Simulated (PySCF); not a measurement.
C3H11B3O (SMILES BCBOB(C)C)

The calculation's input:

```
{"job": {"kind": "uv", "xc": "PBE0", "basis": "def2-SVPD", "nstates": 8, "ntriplets": 3}, "charge": 0, "multiplicity": 1}
B      2.466722     1.619440    -0.421625
C      2.394475     0.116237    -0.023606
B      1.154736    -0.000898     1.001480
O     -0.043819    -0.229213     0.556419
B     -1.215906    -0.447350     0.017753
C     -1.734415    -1.945619    -0.194044
C     -2.126231     0.790201    -0.426249
H      1.872372     2.015514    -1.350148
H      3.079793     2.374275     0.230761
H      2.194540    -0.532185    -0.875517
H      3.292431    -0.228572     0.484948
H      1.323133     0.125470     2.163792
H     -2.145099    -2.088385    -1.190577
H     -2.535662    -2.171680     0.507148
H     -0.950344    -2.683070    -0.041602
H     -3.187131     0.596626    -0.294616
H     -1.875645     1.699187     0.115059
H     -1.972710     0.996339    -1.484363
```

Command:

```sh
OMP_NUM_THREADS=1 python probes_run.py task.json out
```

Geometry: GFN2-xTB.

Theory: PBE0/def2-SVPD, SCF density, gas phase in PySCF.

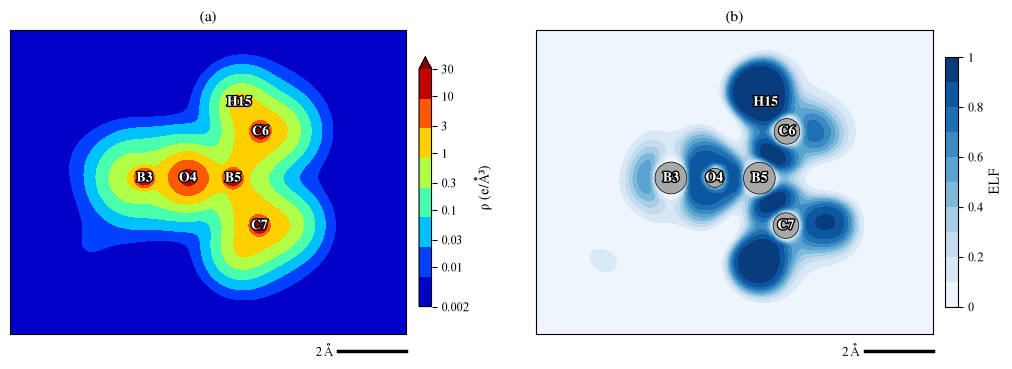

Figure 1. (a) total electron density; (b) electron localisation function on the plane of atoms O4, B5 and C7. Grey discs cover the atomic cores in the ELF map.

> Interpret the plot.

- The section cuts through B, O, C and H sites.
- B–O (1.30 Å): ρ is about 2.3 e/Å³ halfway; the ELF peaks at about 0.90 between the atoms: a polar covalent bond.
- C–H (1.09 Å): the density is about 1.9 e/Å³ at the midpoint; the ELF climbs to about 1 towards the hydrogen, as it does in any bond to H: a covalent bond by its length.
- C–B (1.60 Å): ρ is about 1.3 e/Å³ halfway; the ELF peaks at about 1 between the atoms; a covalent bond.
- The ELF also peaks beside O4, away from the bonds: lone-pair regions.

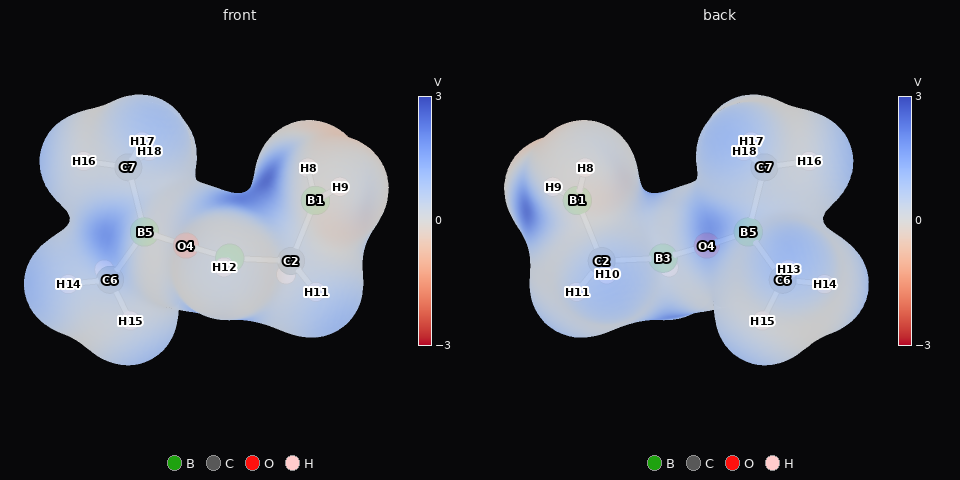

Figure 2. The electrostatic potential painted on the density surface at 0.004 e/bohr³, seen from the front and from behind; red is negative and blue positive.

> Where is the surface potential most negative and most positive?

The most negative region (about −0.4 V) lies over H8, the most positive (about +2.2 V) over B1.

> How polar is the molecule by this calculation?

Its dipole moment is 1.00 D.

Run time: the TDDFT PBE0/def2-SVPD run behind this (18 atoms in its input) took 90 s (wall time) on one thread of Arm Neoverse N1, with a peak memory of 0.87 GiB. The host was shared with other jobs, which can slow a run.
